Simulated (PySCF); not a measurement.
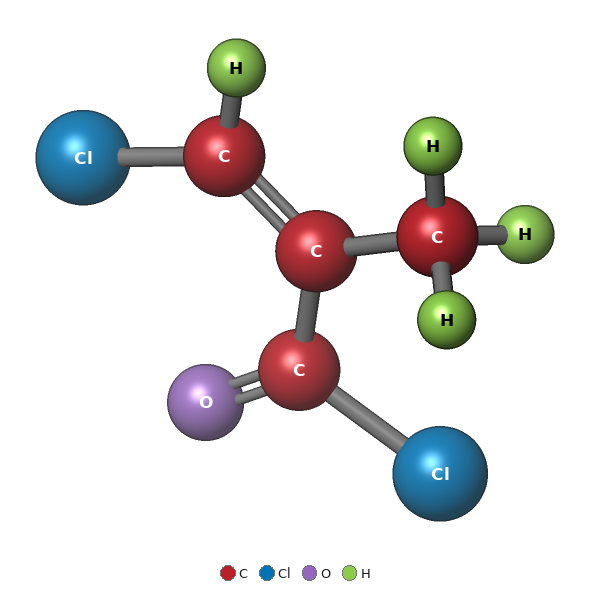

Computed geometry: GFN2-xTB optimisation. No frequency run is at hand to confirm it as a minimum. Properties computed with CAM-B3LYP/def2-SVPD, gas phase (PySCF 2.14.0). Excitations: vertical, linear response.

Predict the main results.

The species is C4H4Cl2O (`C/C(=C/Cl)C(=O)Cl`).
- dipole moment: 3.70 D
- HOMO energy (Kohn–Sham orbital): −9.26 eV
- LUMO energy (Kohn–Sham orbital): −1.33 eV
- HOMO–LUMO gap: 7.94 eV
- mean static polarisability: 81.2 bohr³
- lowest vertical singlet excitation: 4.18 eV
- its oscillator strength: 0.000
- brightest of the 8 lowest singlets: 5.15 eV
- its oscillator strength: 0.29

The TDDFT CAM-B3LYP/def2-SVPD run behind this (11 atoms in its input) took 2.2 min on one thread (processor not recorded).
